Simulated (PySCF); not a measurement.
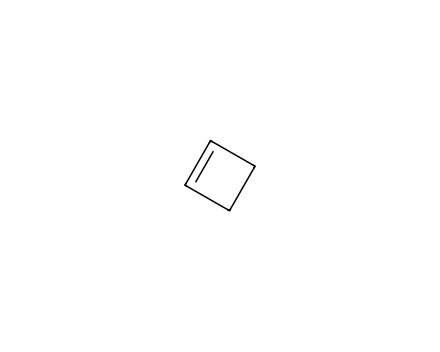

A structural formula.

Transcribe the drawing into SMILES.

Answer. C1=CCC1

Give the formula, hydrogens included.

Answer. C4H6.

An optimisation with GFN2-xTB gave a structure of which point group?

Answer. C2v.

More results for the same structure follow; atom numbers are the same in all pictures, views and colours differ. Computed geometry: GFN2-xTB optimisation. No frequency run is at hand to confirm it as a minimum.

## Geometry

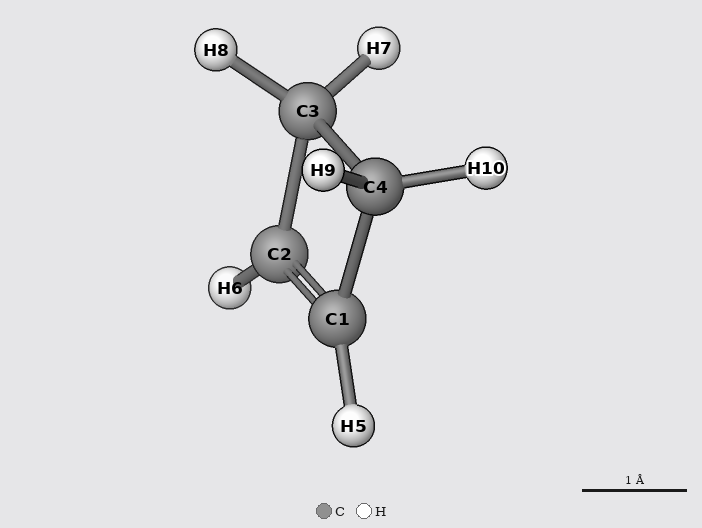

Numbered structure. No frequency run is at hand to confirm it as a minimum.

What are the angles C2–C1–C4, C2–C1–H5, C4–C1–H5, C2–C3–C4, C2–C3–H7, C4–C3–H7?

| angle | degrees |
| --- | --- |
| C2–C1–C4 | 94.2 |
| C2–C1–H5 | 134.5 |
| C4–C1–H5 | 131.2 |
| C2–C3–C4 | 85.8 |
| C2–C3–H7 | 115.3 |
| C4–C3–H7 | 114.9 |

## Ring current

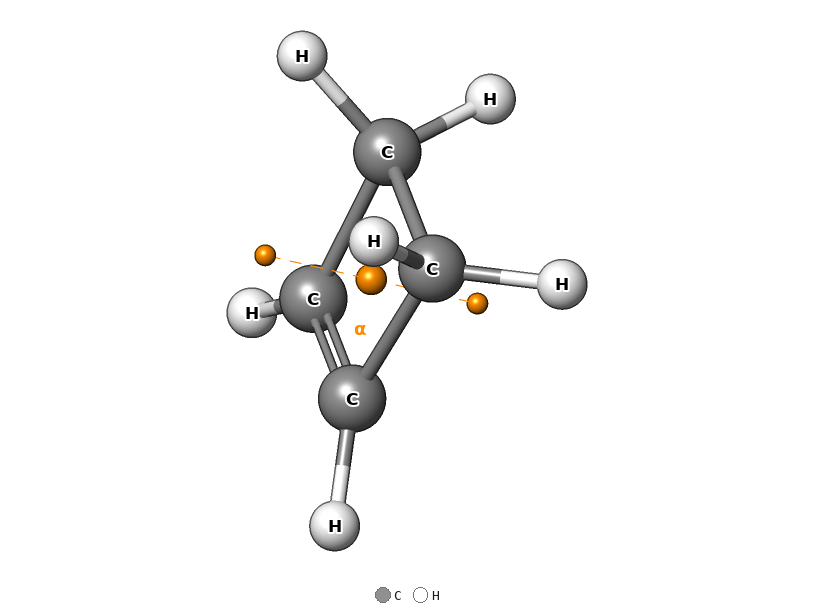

The small points mark where nucleus-independent chemical shifts (NICS) were computed: at the centre of each lettered ring and 1 Å above and below it. No frequency run is at hand to confirm it as a minimum. Level of theory: GIAO PBE0/pcSseg-1 NMR shielding, non-relativistic, gas phase (PySCF 2.14.0).

Give NICS(0), NICS(1) and the out-of-plane component NICS(1)zz for each ring (means of the two sides).

```json
{"ring": "α", "members": "C4", "NICS(0)": "1.6", "NICS(1)": "−1.9", "NICS(1)zz": "0.1"}
```

Values in ppm.

## Polarisability

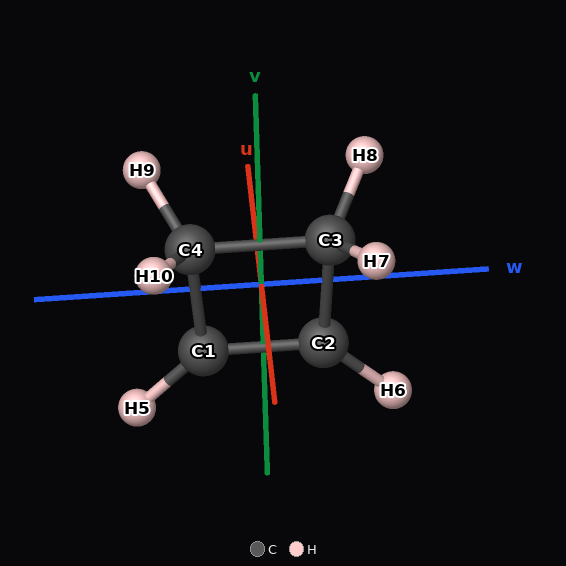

The lines u, v and w are the principal axes of the static dipole polarisability. No frequency run is at hand to confirm it as a minimum. Computed with PBE0/def2-SVPD (PySCF 2.14.0).

Along which axis is the molecule most polarisable, and along which least?

Answer. Most along w (nearly parallel to the C1–C2 bond), least along u.

Give the three principal values.

Answer. u 36.1, v 47.1, w 51.6 bohr³; mean 44.9, anisotropy 13.8 bohr³.

## NMR shielding

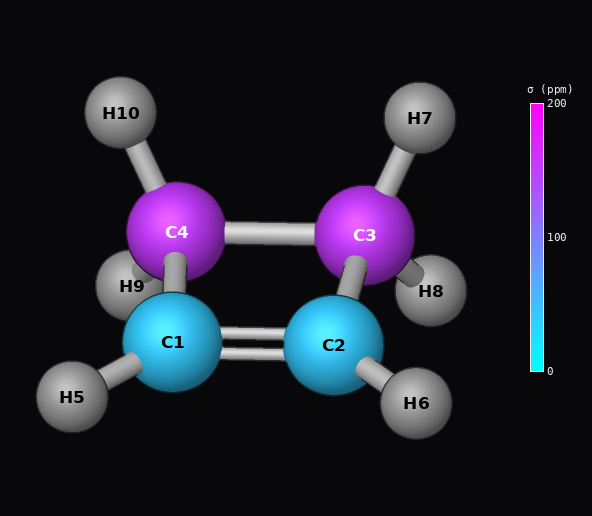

Atoms are coloured by their isotropic NMR shieldings (C only, the others grey). No frequency run is at hand to confirm it as a minimum. Method: GIAO PBE0/pcSseg-1 NMR shielding, non-relativistic, gas phase (PySCF 2.14.0).

List the isotropic NMR shieldings of the C atoms.

```
atom  σ (ppm)
  C1     41.1
  C2     41.1
  C3    154.1
  C4    154.1
```

## Charges

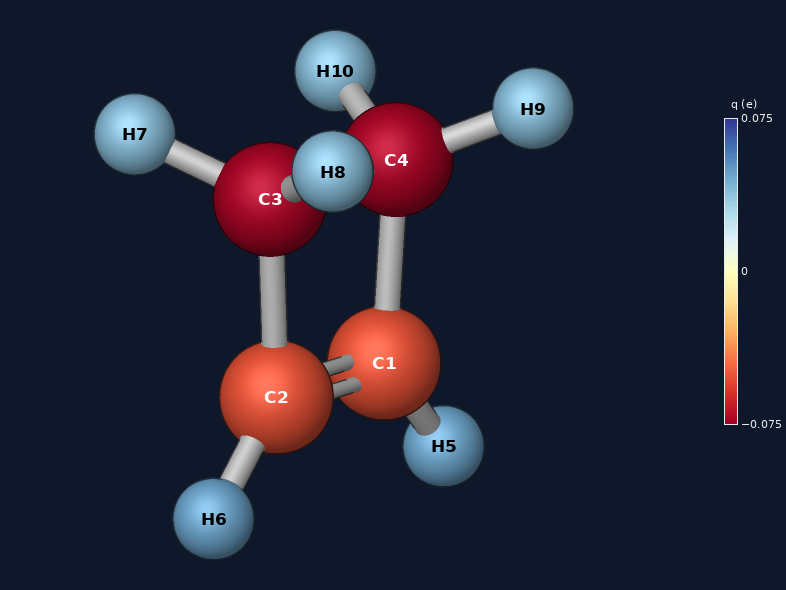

Atoms are coloured by their Hirshfeld charges. No frequency run is at hand to confirm it as a minimum. Method: PBE0/pcSseg-1, gas phase (PySCF 2.14.0).

Which atom carries the highest charge (most positive or least negative)?

Answer. H5, H6 (0.05 e).

And the lowest?

Answer. C3, C4 (−0.07 e).

Give the Hirshfeld charges atom by atom.

```tsv
atom	value (e)
C1	−0.05
C2	−0.05
C3	−0.07
C4	−0.07
H5	0.05
H6	0.05
H7	0.04
H8	0.04
H9	0.04
H10	0.04
```

Wall time of the runs with 10 atoms in the input: PBE0/pcSseg-1 NMR shielding, 4.7 s; TDDFT PBE0/def2-SVPD, 5.6 s. They ran on one thread of Intel Xeon Platinum 8488C. The times give a sense of scale, and aren't a controlled comparison. The hosts were shared with other jobs.
